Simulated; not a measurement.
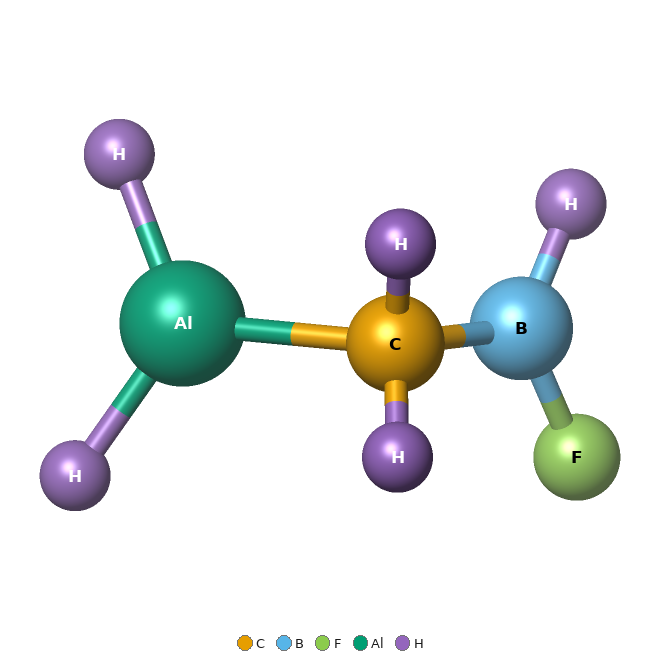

Computed geometry: PBE0-D4/def2-TZVP optimisation. No frequency run is at hand to confirm it as a minimum. Level of theory: RKS PBE0-D4/def2-TZVP.

Computed properties:

The species is CH₅AlBF.
- dipole moment: 1.65 D
- dispersion correction: −11.4 kJ/mol

The PBE0-D4/def2-TZVP run behind this (9 atoms in its input) needed 79 s on 2 threads of Arm Neoverse V2. The host was shared, and the program was a development build.
